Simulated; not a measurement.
# BH₂SO₂ radical: geometry optimisation

Aim: relax BH₂SO₂ radical at this level.

Computed with an electronic-structure code. Level: UKS PBE0-D4/def2-TZVP.

## 1. Where the work starts

SMILES `OB(O)[S]`, 6 atoms, charge 0, spin multiplicity 2.

Atoms are counted from 1 here; the program's logs count them from 0.

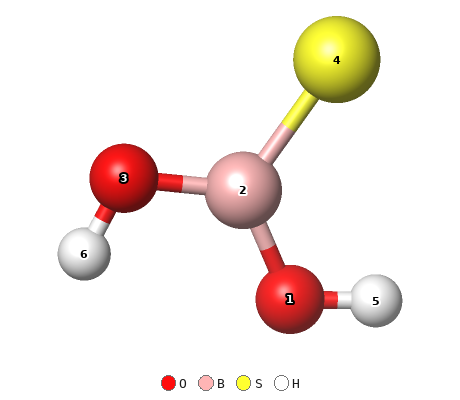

As it starts; oxygen red, boron pink, sulfur yellow, hydrogen white; atoms are numbered from 1 in the order of the file.

Coordinates:

```tsv
atom	x (Å)	y (Å)	z (Å)
O1	0.1766	1.0513	-0.3824
B2	-0.1308	-0.2417	-0.0210
O3	0.6100	-0.8728	0.9359
S4	-1.5189	-1.1514	-0.7917
H5	-0.4035	1.4334	-1.0632
H6	1.3089	-0.2828	1.2762
```

## 2. Relaxation

input.yaml reads:

```yaml
crystal:
  periodic: [false, false, false]
  atoms:
    - { symbol: O, position_ang: [0.176619, 1.051322, -0.382386] }
    - { symbol: B, position_ang: [-0.130839, -0.241657, -0.020996] }
    - { symbol: O, position_ang: [0.609981, -0.872833, 0.935903] }
    - { symbol: S, position_ang: [-1.518935, -1.151441, -0.79172] }
    - { symbol: H, position_ang: [-0.403477, 1.433375, -1.063165] }
    - { symbol: H, position_ang: [1.30885, -0.282766, 1.276164] }
magnetization:
  spin_polarized: true
  initial_magnetization: 1
basis:
  gaussian: { orbitals: def2-TZVP }
hamiltonian:
  xc: pbe0
  dispersion: d4
output:
  forces: true
relax:
  f_tol: 0.003
  max_steps: 120
```

Command:

```bash
> dft run input.yaml --threads 1 --pin off --max-ram 2560MiB --backend cpu --events-out ev --progress --plain --runs-dir out
```

Standard output (excerpt; [...] marks lines left out):

```text
Warning: RAYON_NUM_THREADS=1 ignored (pool sized by the plan → 1); use --threads N
[...]
Functional definition: PBE0
[...]
830 factors; their error is unknown
[...]
mean field -15634.06735313 eV, -574.5413780760 hartree, gradient 6.3e-7 eV, S^2 0.755374; 2 other end points of the search recorded, 0 dependent functions left out
[...]
reference -15634.06737740 eV, -574.5413789681 hartree; 20, 19 occupied and 122, 123 virtual orbitals, 830 factors
relax step   1: F+E_penalty+E_count = -15634.15408198 eV  Δ(F+E_penalty+E_count) = +0.000e0 eV  max|allowed force component| = 6.478e-1 eV/Å  Δτ_max = 0.0000 Å  (115 SCF iters, accepted)
[...]
relax step   6: F+E_penalty+E_count = -15634.17016082 eV  Δ(F+E_penalty+E_count) = -2.733e-5 eV  max|allowed force component| = 4.824e-3 eV/Å  Δτ_max = 0.0009 Å  (43 SCF iters, accepted)
[...]
relax step   7: F+E_penalty+E_count = -15634.17016228 eV  Δ(F+E_penalty+E_count) = -1.467e-6 eV  max|allowed force component| = 1.116e-3 eV/Å  Δτ_max = 0.0004 Å  (42 SCF iters, accepted)
830 factors; their error is unknown
[...]
mean field -15634.08323747 eV, -574.5419618149 hartree, gradient 4.6e-6 eV, S^2 0.755363; 3 other end points of the search recorded, 0 dependent functions left out
[...]
reference -15634.08326162 eV, -574.5419627024 hartree; 20, 19 occupied and 122, 123 virtual orbitals, 830 factors
Total energy: -15634.17018643 eV, -574.5451571303 hartree
Atom 0 at     0.166695     1.048385    -0.381688 Å, force     0.000612     0.001037     0.000159 eV/Å
Atom 1 at    -0.131763    -0.234213    -0.021121 Å, force    -0.001116    -0.000492    -0.000786 eV/Å
Atom 2 at     0.605129    -0.858604     0.929473 Å, force     0.000399     0.000577     0.000043 eV/Å
Atom 3 at    -1.507265    -1.149727    -0.785087 Å, force    -0.000195    -0.000534     0.000120 eV/Å
Atom 4 at    -0.396666     1.425706    -1.059709 Å, force     0.000336    -0.000382     0.000392 eV/Å
Atom 5 at     1.306069    -0.295548     1.271932 Å, force    -0.000035    -0.000207     0.000072 eV/Å
Dipole moment:     0.104982     0.356670    -0.080890 e Å
```

Run time: 2 min. Hardware: 1 thread of Arm Neoverse V1, shared host; peak memory 0.43 GiB.

Energy and force along the way:

```tsv
step	energy from step 1 (eV)	largest force component (eV/Å)
1	0.0000	0.6478
2	-0.0139	0.2383
3	-0.0156	0.0371
4	-0.0160	0.0293
5	-0.0161	0.0345
6	-0.0161	0.0048
7	-0.0161	0.0011
```

Bonds that changed most:

```tsv
bond	before (Å)	after (Å)	change (Å)
O3–H6	0.976	0.962	-0.014
O1–H5	0.973	0.959	-0.014
O1–B2	1.377	1.365	-0.012
B2–O3	1.365	1.355	-0.010
B2–S4	1.830	1.820	-0.010
```

## 3. Outcome

| quantity | value |
| --- | --- |
| energy gained | 0.0161 eV |
| root mean square move | 0.012 Å |
| dipole moment | 1.83 D |

**Reading.** Bond lengths: O1–B2 1.365 Å, O1–H5 0.959 Å, B2–O3 1.355 Å, B2–S4 1.820 Å, O3–H6 0.962 Å. Angles: B2–O1–H5 115.3°, O1–B2–O3 119.9°, O1–B2–S4 121.8°, O3–B2–S4 118.3°, B2–O3–H6 112.1°. No frequencies were computed here.
